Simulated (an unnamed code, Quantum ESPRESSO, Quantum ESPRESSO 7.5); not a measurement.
## Work function of Ca(100), 5 layers, one monolayer of In on top sites

Wanted: work functions and the surface dipole of Ca(100), 5 layers, one monolayer of In on top sites at several levels, with their cost.

Program: Quantum ESPRESSO 7.5. Level of theory: plane-wave DFT, PBE, GBRV ultrasoft pseudopotentials (geometry and cross-check by the unnamed code with PAW datasets; geometry under PBE). Results are calculated unless marked as measured.

## (1) The structure

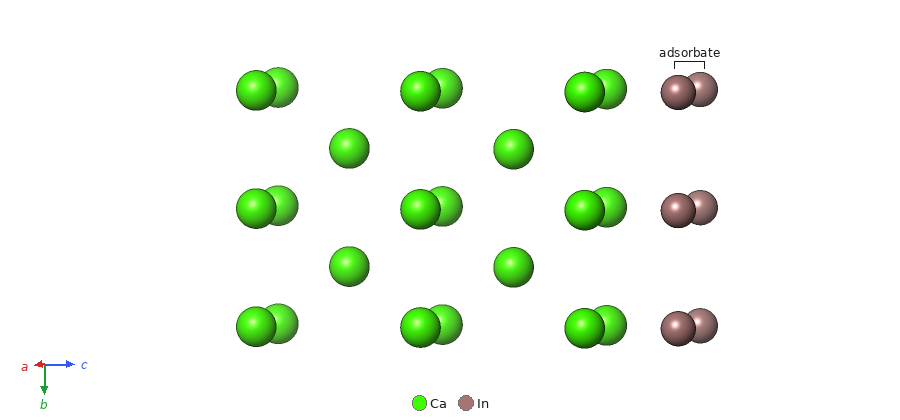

Start, viewed from the side, with the c axis across the page; calcium green, indium brown. 1×2×1 cells are drawn. Some periodic images of atoms are drawn too.

The cell holds 6 atoms: 5 Ca and 1 In. Cell: a = 3.946 Å, b = 3.946 Å, c = 30.160 Å, α = 90.0°, β = 90.0°, γ = 90.0°. It derives from Ca. Vacuum lies along c.

## (2) Geometry from the unnamed code

A relaxation in the unnamed code fixes the structure of this slab for the runs on it.

input.yaml reads:

```yaml
crystal:
  lattice:
    - [3.945655839, 0.0, 0.0]
    - [0.0, 3.945655839, 0.0]
    - [0.0, 0.0, 30.16]
  atoms:
    - { symbol: Ca, position: [0.0, 0.0, 0.275198939] }
    - { symbol: Ca, position: [0.5, 0.5, 0.3677055703] }
    - { symbol: Ca, position: [0.0, 0.0, 0.4602122016] }
    - { symbol: Ca, position: [0.5, 0.5, 0.5527188329] }
    - { symbol: Ca, position: [0.0, 0.0, 0.6452254642] }
    - { symbol: In, position: [0.0, 0.0, 0.75066313] }
kpoints:
  mp_grid: { grid: [8, 8, 1] }
hamiltonian:
  xc: pbe
scf:
  occupations: { method: fermi_dirac, width: 0.1 }
  convergence: { dr2_threshold: 1.0e-08 }
efield:
  axis: 3
  dipole_correction: true
  ramp_position: 0.97
  ramp_width: 0.04
relax:
  f_tol: 0.01
  constraints: [{ sites: [0, 1, 2] }]
output:
  write_potential: true
  write_density: true
  volumetric_format: npy
```

On the command line:

```
dft run input.yaml --threads 4 --pin off --max-ram 8192MiB --backend cpu --events-out ev --progress --plain --runs-dir out
```

Numbers of over 12 decimals in the logs are rounded to 6 here.

The program printed:

```text
Engine: dft, aarch64-unknown-linux-gnu
Pseudopotentials: kind: paw
Pseudopotential: Ca, paw, valence charge 10, recommended cutoff 420 eV (normal), Ca.paw
Pseudopotential: In, paw, valence charge 13, recommended cutoff 420 eV (normal), In.paw
Functional definition: PBE
  parameter kappa = 0.804
  parameter beta = 0.066725
  exchange = pbe_x(kappa = kappa, mu = beta*pi^2/3)
  correlation = pbe_c(beta = beta)
Crystal: 6 atoms, lattice volume = 469.537 Å³
Basis set: ecut = 420 eV, 9261 PW (Γ), exchange–correlation on 54×54×432 points (8 copies of the dense FFT grid, shifted against one another)
Bands: 38, of which v1, the nominal top of the filled ones, is band 32 counted from 1 (31 counted from 0)
Symmetry: 8 space group operations
Space group: P4mm (ITA 99), of the structure as read, at distance tolerance 7.8e-5 Å
k-points: 15 of 64
Non-local potential: Ca, projectors of the file, l = 0: 3, l = 1: 2, l = 2: 2
Non-local potential: In, projectors of the file, l = 0: 2, l = 1: 2, l = 2: 2, l = 3: 2
PAW form: soft (Blöchl's): semilocal exchange-correlation on the pseudo side does not see the compensation charge
PAW one-centre angular grid: Ca, 110 points (default); XC on 64 Gauss nodes
PAW one-centre angular grid: In, 590 points (default); XC on 64 Gauss nodes
Initial density: superposition of atomic densities (neutral atoms: chi_scale 0, normalization atom), corrected by the library's trained network
Initial wavefunctions: pseudopotential atomic-orbital guess
Functional: x = pbe(κ = 0.804, μ = 0.219515), c = pbe(β = 0.066725)
SCF iter   1: F=—  HF=-14680.848562 eV  |F-HF|=—  |Δ(HF+E_count)|=         —  Δρ=3.39e-3  dr2=3.16e0  ethr=1.77e-3  p=-0.058 e·Å  D=-2.23e-2 V/Å  ΔV_dip=0.67 eV  dr2_dipole=1.41e-1  V_vac-E_F(+/−)=3.23/2.56 eV  ⟨swp⟩=13.7  Hψ=3355  notcnv=0
efield: sawtooth ramp at fractional position 0.9700 (set: `efield.ramp_position`, or a place that a band, a saddle search or an elastic batch's reference lends), width 0.0400; the density the first Hamiltonian is built on has a dipole p = -0.058 e·Å; the dipole correction subtracts the counter field D = -2.23e-2 V/Å, which shifts the + side's vacuum level by +0.67 eV against the − side's; the planar-averaged density in the ramp window peaks in size at 5.0e-5 e/Å³
preconditioner: auto → LDOS  [metal: Δε(μ)=0.016 eV  Ē_g=2.460 eV  σ=0.100 eV  W_gap=0.04  n_scr=62 (ndim 8)  ℏωp=6.2 eV  f_vac=0.387  D(μ)=7.46/eV (n_scr^D=36)  β→1.0]
SCF iter   2: F=—  HF=-14680.766185 eV  |F-HF|=—  |Δ(HF+E_count)|=   8.24e-2  Δρ=2.00e-3  dr2=5.66e-2  ethr=1.77e-3  p=-0.066 e·Å  D=-2.54e-2 V/Å  ΔV_dip=0.77 eV  dr2_dipole=1.81e-2  V_vac-E_F(+/−)=3.57/2.81 eV  ⟨swp⟩=15.5  Hψ=4939  notcnv=0
automatic band count: the SCF goes on with 44 bands, as 38 were too few: the levels above may hold too much charge
SCF iter   3: F=—  HF=-14680.765061 eV  |F-HF|=—  |Δ(HF+E_count)|=   1.12e-3  Δρ=1.20e-3  dr2=2.16e-2  ethr=8.99e-5  p=-0.069 e·Å  D=-2.65e-2 V/Å  ΔV_dip=0.80 eV  dr2_dipole=3.08e-4  V_vac-E_F(+/−)=3.59/2.79 eV  ⟨swp⟩=2.1  Hψ=1097  notcnv=0
SCF iter   4: F=—  HF=-14680.761767 eV  |F-HF|=—  |Δ(HF+E_count)|=   3.29e-3  Δρ=2.05e-4  dr2=1.93e-3  ethr=3.44e-5  p=-0.072 e·Å  D=-2.79e-2 V/Å  ΔV_dip=0.84 eV  dr2_dipole=1.57e-5  V_vac-E_F(+/−)=3.63/2.79 eV  ⟨swp⟩=2.0  Hψ=808  notcnv=0
SCF iter   5: F=—  HF=-14680.761817 eV  |F-HF|=—  |Δ(HF+E_count)|=   4.96e-5  Δρ=1.11e-4  dr2=1.74e-4  ethr=3.07e-6  p=-0.076 e·Å  D=-2.93e-2 V/Å  ΔV_dip=0.88 eV  dr2_dipole=4.82e-8  V_vac-E_F(+/−)=3.67/2.79 eV  ⟨swp⟩=1.9  Hψ=678  notcnv=0
SCF iter   6: F=—  HF=-14680.761797 eV  |F-HF|=—  |Δ(HF+E_count)|=   2.00e-5  Δρ=3.45e-5  dr2=1.09e-5  ethr=2.77e-7  p=-0.077 e·Å  D=-2.98e-2 V/Å  ΔV_dip=0.90 eV  dr2_dipole=2.63e-9  V_vac-E_F(+/−)=3.68/2.78 eV  ⟨swp⟩=2.1  Hψ=1109  notcnv=0
SCF iter   7: F=—  HF=-14680.761766 eV  |F-HF|=—  |Δ(HF+E_count)|=   3.07e-5  Δρ=7.86e-6  dr2=8.34e-7  ethr=1.72e-8  p=-0.078 e·Å  D=-3.00e-2 V/Å  ΔV_dip=0.91 eV  dr2_dipole=1.93e-7  V_vac-E_F(+/−)=3.69/2.78 eV  ⟨swp⟩=2.0  Hψ=1093  notcnv=0
SCF iter   8: F=—  HF=-14680.762124 eV  |F-HF|=—  |Δ(HF+E_count)|=   3.57e-4  Δρ=3.05e-6  dr2=9.06e-8  ethr=1.32e-9  p=-0.078 e·Å  D=-3.01e-2 V/Å  ΔV_dip=0.91 eV  dr2_dipole=1.20e-9  V_vac-E_F(+/−)=3.69/2.78 eV  ⟨swp⟩=2.7  Hψ=1166  notcnv=0
SCF iter   9: F=—  HF=-14680.762124 eV  |F-HF|=—  |Δ(HF+E_count)|=   1.25e-8  Δρ=1.13e-6  dr2=2.11e-8  ethr=1.59e-11  p=-0.078 e·Å  D=-3.01e-2 V/Å  ΔV_dip=0.91 eV  dr2_dipole=7.70e-10  V_vac-E_F(+/−)=3.69/2.78 eV  ⟨swp⟩=9.6  Hψ=4045  notcnv=0
SCF iter  10: F=-14680.762124 eV  HF=-14680.762124 eV  |F-HF|=1.69e-9  |Δ(HF+E_count)|=  3.37e-10  Δρ=4.58e-7  dr2=2.45e-9  ethr=1.59e-11  p=-0.078 e·Å  D=-3.01e-2 V/Å  ΔV_dip=0.91 eV  dr2_dipole=1.79e-10  V_vac-E_F(+/−)=3.69/2.78 eV  ⟨swp⟩=8.3  Hψ=3480  notcnv=0
SCF 1 converged in 10 iterations: F = -14680.762124 eV  dr2 = 2.45e-9
  greatest PAW one-centre occupation: 0.996 electrons in one spin orbital (limit 2), on the Ca atom at site 0 (counted from 0), in its partial waves of l = 0
relax step   1: F+E_penalty+E_count = -14680.76212352 eV  Δ(F+E_penalty+E_count) = +0.000e0 eV  max|allowed force component| = 2.042e-1 eV/Å  Δτ_max = 0.0000 Å  (10 SCF iters, accepted)
Bands: 44, of which v1, the nominal top of the filled ones, is band 32 counted from 1 (31 counted from 0)
Initial density: handed on by an earlier stage of this run
Initial wavefunctions: those handed on with the density
iter 1 solved again at ethr=1.02e-4 eV; its pass at ethr=3.10e-3 eV (dr2=6.41e-2 eV) is discarded
SCF iter   1: F=—  HF=-14680.770028 eV  |F-HF|=—  |Δ(HF+E_count)|=         —  Δρ=5.14e-4  dr2=3.90e-2  ethr=1.02e-4  p=-0.078 e·Å  D=-3.01e-2 V/Å  ΔV_dip=0.91 eV  dr2_dipole=9.85e-3  V_vac-E_F(+/−)=3.69/2.79 eV  ⟨swp⟩=1.9  Hψ=2134  notcnv=0
efield: sawtooth ramp at fractional position 0.9700 (set: `efield.ramp_position`, or a place that a band, a saddle search or an elastic batch's reference lends), width 0.0400; the density the first Hamiltonian is built on has a dipole p = -0.078 e·Å; the dipole correction subtracts the counter field D = -3.01e-2 V/Å, which shifts the + side's vacuum level by +0.91 eV against the − side's; the planar-averaged density in the ramp window peaks in size at 2.7e-6 e/Å³
preconditioner: auto → LDOS  [metal: Δε(μ)=0.018 eV  Ē_g=2.935 eV  σ=0.100 eV  W_gap=0.04  n_scr=62 (ndim 8)  ℏωp=6.2 eV  f_vac=0.386  D(μ)=7.29/eV (n_scr^D=36)  β→1.0]
[...]
SCF iter   3: F=—  HF=-14680.773304 eV  |F-HF|=—  |Δ(HF+E_count)|=   7.79e-4  Δρ=1.70e-4  dr2=3.95e-3  ethr=6.01e-5  p=-0.077 e·Å  D=-2.97e-2 V/Å  ΔV_dip=0.90 eV  dr2_dipole=1.63e-3  V_vac-E_F(+/−)=3.68/2.79 eV  ⟨swp⟩=1.0  Hψ=660  notcnv=0
SCF iter   4: F=—  HF=-14680.773263 eV  |F-HF|=—  |Δ(HF+E_count)|=   4.09e-5  Δρ=1.50e-4  dr2=2.58e-4  ethr=6.27e-6  p=-0.078 e·Å  D=-2.99e-2 V/Å  ΔV_dip=0.90 eV  dr2_dipole=3.38e-6  V_vac-E_F(+/−)=3.69/2.78 eV  ⟨swp⟩=2.0  Hψ=675  notcnv=0
SCF iter   5: F=—  HF=-14680.773227 eV  |F-HF|=—  |Δ(HF+E_count)|=   3.64e-5  Δρ=2.21e-5  dr2=4.22e-5  ethr=4.10e-7  p=-0.077 e·Å  D=-2.99e-2 V/Å  ΔV_dip=0.90 eV  dr2_dipole=1.62e-5  V_vac-E_F(+/−)=3.69/2.78 eV  ⟨swp⟩=2.0  Hψ=823  notcnv=0
SCF iter   6: F=—  HF=-14680.773191 eV  |F-HF|=—  |Δ(HF+E_count)|=   3.60e-5  Δρ=1.26e-5  dr2=2.18e-6  ethr=6.69e-8  p=-0.077 e·Å  D=-2.99e-2 V/Å  ΔV_dip=0.90 eV  dr2_dipole=2.40e-7  V_vac-E_F(+/−)=3.69/2.78 eV  ⟨swp⟩=1.1  Hψ=661  notcnv=0
SCF iter   7: F=—  HF=-14680.773552 eV  |F-HF|=—  |Δ(HF+E_count)|=   3.61e-4  Δρ=2.82e-6  dr2=6.19e-7  ethr=3.46e-9  p=-0.077 e·Å  D=-2.99e-2 V/Å  ΔV_dip=0.90 eV  dr2_dipole=3.21e-7  V_vac-E_F(+/−)=3.69/2.79 eV  ⟨swp⟩=2.0  Hψ=942  notcnv=0
SCF iter   8: F=—  HF=-14680.773552 eV  |F-HF|=—  |Δ(HF+E_count)|=   5.44e-9  Δρ=6.81e-7  dr2=1.14e-8  ethr=9.83e-10  p=-0.077 e·Å  D=-2.99e-2 V/Å  ΔV_dip=0.90 eV  dr2_dipole=5.04e-9  V_vac-E_F(+/−)=3.69/2.79 eV  ⟨swp⟩=1.0  Hψ=660  notcnv=0
SCF iter   9: F=-14680.773552 eV  HF=-14680.773552 eV  |F-HF|=1.04e-9  |Δ(HF+E_count)|=  8.49e-10  Δρ=3.72e-7  dr2=1.13e-9  ethr=1.59e-11  p=-0.078 e·Å  D=-2.99e-2 V/Å  ΔV_dip=0.90 eV  dr2_dipole=1.88e-10  V_vac-E_F(+/−)=3.69/2.79 eV  ⟨swp⟩=9.7  Hψ=3919  notcnv=0
SCF 3 converged in 9 iterations: F = -14680.773552 eV  dr2 = 1.13e-9
relax step   3: F+E_penalty+E_count = -14680.77355219 eV  Δ(F+E_penalty+E_count) = -4.238e-3 eV  max|allowed force component| = 1.224e-2 eV/Å  Δτ_max = 0.0571 Å  (9 SCF iters, accepted)
SCF iter   1: F=—  HF=-14680.773282 eV  |F-HF|=—  |Δ(HF+E_count)|=         —  Δρ=6.67e-5  dr2=2.32e-4  ethr=7.43e-5  p=-0.078 e·Å  D=-2.99e-2 V/Å  ΔV_dip=0.90 eV  dr2_dipole=9.28e-5  V_vac-E_F(+/−)=3.68/2.78 eV  ⟨swp⟩=2.0  Hψ=1125  notcnv=0
efield: sawtooth ramp at fractional position 0.9700 (set: `efield.ramp_position`, or a place that a band, a saddle search or an elastic batch's reference lends), width 0.0400; the density the first Hamiltonian is built on has a dipole p = -0.078 e·Å; the dipole correction subtracts the counter field D = -2.99e-2 V/Å, which shifts the + side's vacuum level by +0.90 eV against the − side's; the planar-averaged density in the ramp window peaks in size at 2.7e-6 e/Å³
preconditioner: auto → LDOS  [metal: Δε(μ)=0.019 eV  Ē_g=2.937 eV  σ=0.100 eV  W_gap=0.05  n_scr=62 (ndim 8)  ℏωp=6.2 eV  f_vac=0.386  D(μ)=7.32/eV (n_scr^D=36)  β→1.0]
SCF iter   2: F=—  HF=-14680.773295 eV  |F-HF|=—  |Δ(HF+E_count)|=   1.26e-5  Δρ=4.67e-5  dr2=1.94e-5  ethr=3.69e-7  p=-0.077 e·Å  D=-2.98e-2 V/Å  ΔV_dip=0.90 eV  dr2_dipole=6.73e-7  V_vac-E_F(+/−)=3.68/2.79 eV  ⟨swp⟩=2.3  Hψ=960  notcnv=0
SCF iter   3: F=—  HF=-14680.773260 eV  |F-HF|=—  |Δ(HF+E_count)|=   3.48e-5  Δρ=2.38e-5  dr2=7.34e-6  ethr=3.08e-8  p=-0.077 e·Å  D=-2.98e-2 V/Å  ΔV_dip=0.90 eV  dr2_dipole=3.60e-7  V_vac-E_F(+/−)=3.68/2.78 eV  ⟨swp⟩=2.1  Hψ=1008  notcnv=0
SCF iter   4: F=—  HF=-14680.773620 eV  |F-HF|=—  |Δ(HF+E_count)|=   3.60e-4  Δρ=4.41e-6  dr2=4.65e-7  ethr=1.16e-8  p=-0.077 e·Å  D=-2.98e-2 V/Å  ΔV_dip=0.90 eV  dr2_dipole=2.11e-8  V_vac-E_F(+/−)=3.68/2.78 eV  ⟨swp⟩=2.0  Hψ=823  notcnv=0
SCF iter   5: F=—  HF=-14680.773620 eV  |F-HF|=—  |Δ(HF+E_count)|=   2.00e-8  Δρ=1.44e-6  dr2=3.38e-8  ethr=7.37e-10  p=-0.077 e·Å  D=-2.98e-2 V/Å  ΔV_dip=0.90 eV  dr2_dipole=3.23e-9  V_vac-E_F(+/−)=3.69/2.78 eV  ⟨swp⟩=2.0  Hψ=862  notcnv=0
SCF iter   6: F=-14680.773620 eV  HF=-14680.773620 eV  |F-HF|=1.32e-9  |Δ(HF+E_count)|=   4.27e-9  Δρ=5.96e-7  dr2=3.11e-9  ethr=1.59e-11  p=-0.077 e·Å  D=-2.99e-2 V/Å  ΔV_dip=0.90 eV  dr2_dipole=1.83e-10  V_vac-E_F(+/−)=3.69/2.78 eV  ⟨swp⟩=9.3  Hψ=3764  notcnv=0
SCF 4 converged in 6 iterations: F = -14680.773620 eV  dr2 = 3.11e-9
relax step   4: F+E_penalty+E_count = -14680.77362039 eV  Δ(F+E_penalty+E_count) = -6.819e-5 eV  max|allowed force component| = 1.581e-3 eV/Å  Δτ_max = 0.0124 Å  (6 SCF iters, accepted)
NSCF: frozen V_eff on 15 k-points
the band table was solved once a step of the walk had ended and its energy, with any forces and stress, was formed, with the checks that follow a solve (3116 applications of the Hamiltonian). They found nothing against the state; the energy, forces and stress were not computed again (output.eigenvalues in the input reference)
WARN: The output density's exchange-correlation potential varies sharply where the density is thin. Do not read a vacuum level from v_tot or v_xc, or from such a field of the output density. On a cell that repeats whose density bears no net charge and no dipole along the vacuum's axis use v_es (v_loc + v_h of the components); under efield.dipole_correction with no amplitude use v_es + v_field, which holds any externa [...]
SCF converged after 6 iterations
Free energy (F): -14680.773620 eV
Harris-Foulkes:  -14680.773620 eV  (|F-HF|=1.32e-9)
Internal energy: -14680.533085 eV  (E = F + TS)
E sigma→0 (E₀):  -14680.653352 eV
Entropy (-TS):   -0.240536 eV (-40.089 meV/atom)
Fermi energy:    1.290504 eV
Dipole field:    D = -0.029865 V/Å  (p = -0.077493 e·Å, saw-weighted, corrected)
Work function:   Φ+ = 3.6855 eV   Φ− = 2.7849 eV
Levels:          The Fermi level and band energies are counted from a zero that moves with the ramp; work functions are not
--- Per-component energies (eV) ---
  E_band       = -1207.130947
  E_kinetic    = 1612.732485
  E_local      = -26852.714045  (includes V_loc(G=0)·N_el)
  E_nonlocal   = 683.729731
  E_hartree    = 12454.044771
  E_xc         = -892.150937
  E_vxc        = -942.158052  (∫ρ·V_xc dr)
  E_paw        = -8441.534692  (= ΣΔE_a)
  E_vpaw       = -618.485775  (= ΣTr[D̂ρ^β])
  E_aug_tail   = -0.000005  (compensation charges beyond the density's cutoff)
  E_efield     = 0.001157  (sawtooth field / dipole correction)
  E_vefield    = 1.671022  (∫n·V_field dr)
  E_ewald      = 6755.358451
  E_smearing   = -0.240536  (= −TS)
  E_closure    = -0.000000  (closes the sum)
  Σ components = -14680.773620   (vs F -14680.773620, Δ=0.00e0)
--- Forces (eV/Å), atoms counted from 1 ---
  atom   1  Ca     0.00000000     0.00000000     0.12716252
  atom   2  Ca    -0.00000000     0.00000000    -0.07178288
  atom   3  Ca    -0.00000000     0.00000000    -0.05567536
  atom   4  Ca     0.00000000     0.00000000    -0.00147724
  atom   5  Ca     0.00000000     0.00000000     0.00158118
  atom   6  In    -0.00000000     0.00000000     0.00019745
  max |Σ_I F_I| component: 5.67e-6 eV/Å
--- Band table (eV; the first three rows and the last of 15) ---
  k-point 0: bands = [... 28 lower, -1.2904, -0.3900, 0.4056, 1.1517, 1.7751, 1.9219, 2.1052, 2.4855, ... 8 higher]
  k-point 1: bands = [... 28 lower, -1.1345, -0.2417, 0.5450, 1.2519, 1.8273, 1.9227, 2.0802, 2.4388, ... 8 higher]
  k-point 2: bands = [... 28 lower, -0.6928, 0.1677, 0.9250, 1.4627, 1.6580, 1.8080, 1.9893, 2.0778, ... 8 higher]
  k-point 14: bands = [... 28 lower, 1.2850, 1.3069, 1.3749, 1.3749, 1.5574, 1.8520, 1.8520, 1.8910, ... 8 higher]
--- Relaxed structure (4 steps of the walk, 4 accepted, 0 SCFs on fresh bases) ---
  F+E_penalty+E_count = -14680.77362039 eV   max|allowed force component| = 1.581e-3 eV/Å
  atoms:
    - { symbol: Ca, position: [0.0, 0.0, 0.275198939] }
    - { symbol: Ca, position: [0.5, 0.5, 0.367706] }
    - { symbol: Ca, position: [0.0, 0.0, 0.4602122016] }
    - { symbol: Ca, position: [0.5, 0.5, 0.550843] }
    - { symbol: Ca, position: [0, 0.0, 0.641786] }
    - { symbol: In, position: [0, 0.0, 0.751168] }
```

Elapsed: 29 s, on 4 threads of Arm Neoverse V2, shared host; peak memory 0.85 GiB; 1.9 min of CPU time.

The steps of the relaxation:

```tsv
step	energy less that of the first step (eV)	largest force component (eV/Å)
1	0.0000	0.2042
2	-0.0072	0.1195
3	-0.0114	0.0122
4	-0.0115	0.0016
```

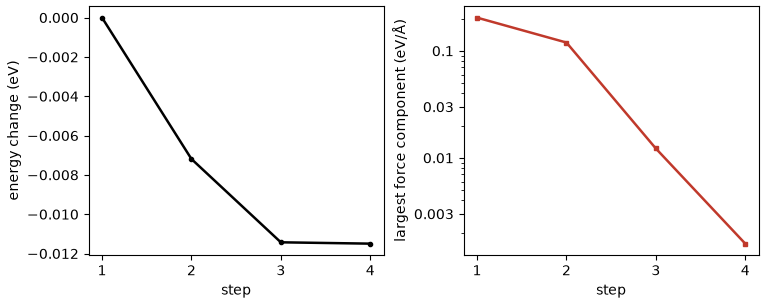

Energy and largest force along the relaxation.

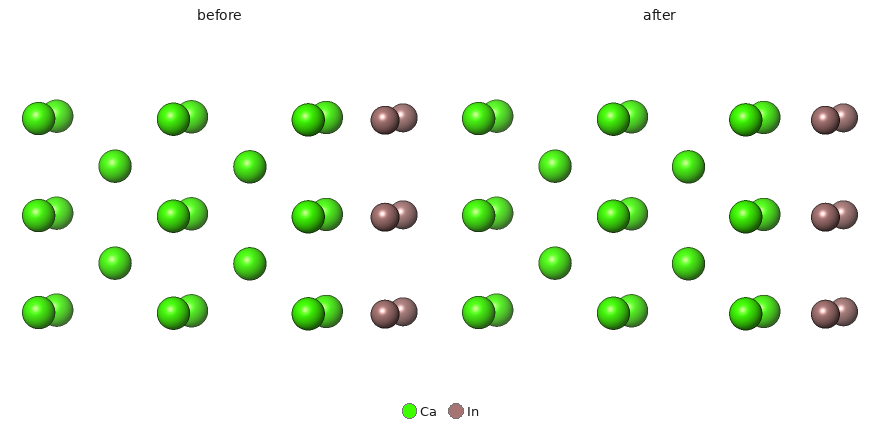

The structure before and after the relaxation, drawn at the same scale.

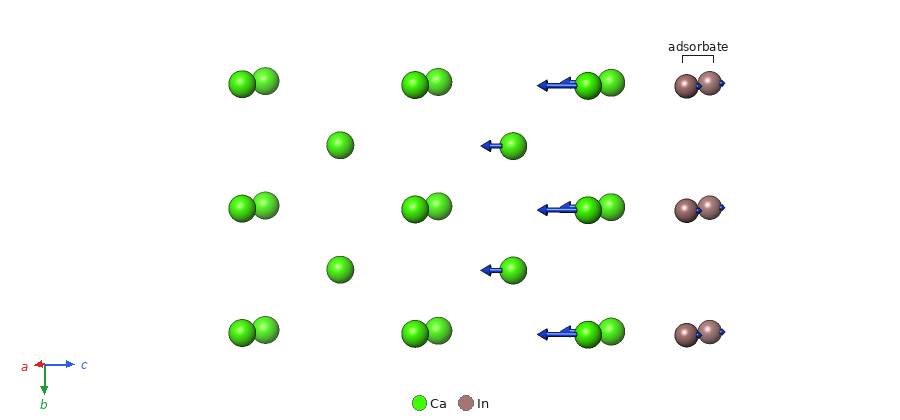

Displacements in the relaxation, exaggerated; the longest in the cell stands for 0.10 Å. 1×2×1 cells are drawn. Some periodic images of atoms are drawn too.

The atoms that moved most (Å):

```tsv
atom	dx	dy	dz	length
Ca5	0.000	0.000	-0.104	0.104
Ca4	0.000	0.000	-0.057	0.057
In6	0.000	0.000	0.015	0.015
```

The relaxed structure:

```cif
data_structure
_symmetry_space_group_name_H-M 'P 1'
_symmetry_Int_Tables_number 1
_cell_length_a 3.9457
_cell_length_b 3.9457
_cell_length_c 30.1600
_cell_angle_alpha 90.000
_cell_angle_beta 90.000
_cell_angle_gamma 90.000
_cell_volume 469.54
loop_
_atom_site_label
_atom_site_type_symbol
_atom_site_fract_x
_atom_site_fract_y
_atom_site_fract_z
_atom_site_occupancy
Ca1 Ca 0.00000 0.00000 0.27520 1
Ca2 Ca 0.50000 0.50000 0.36771 1
Ca3 Ca 0.00000 0.00000 0.46021 1
Ca4 Ca 0.50000 0.50000 0.55084 1
Ca5 Ca 0.00000 0.00000 0.64179 1
In6 In 0.00000 0.00000 0.75117 1
```

The relaxation lowers the energy by 2 meV an atom. Held were the atoms numbered 1, 2 and 3; the forces quoted are those on the free ones.

Numbers from this step:

- free energy: -14680.7736 eV
- energy at zero smearing: -14680.6534 eV
- smearing term TS: 0.2405 eV
- Fermi energy: 1.291 eV
- symmetry operations: 8
- work function of the upper face: 3.686 eV
- work function of the lower face: 2.785 eV
- dipole along the normal: -0.07749 e·Å

[end of part 1 of 9]

[Logs are printed without paths, hosts, clocks, repeated set-up lines and the standing remarks that a program may print on its own settings, such as how far it seeks lower states.]

[Hosts, paths, dates, database ids (printed as entryN), source tags and the programs' standing remarks are cut or masked in the printed files.]

[Maps of the electrostatic potential energy from the unnamed code leave out the sawtooth potential of an applied field or a dipole correction, so their vacuum need not be flat; planar profiles and work functions include it.]
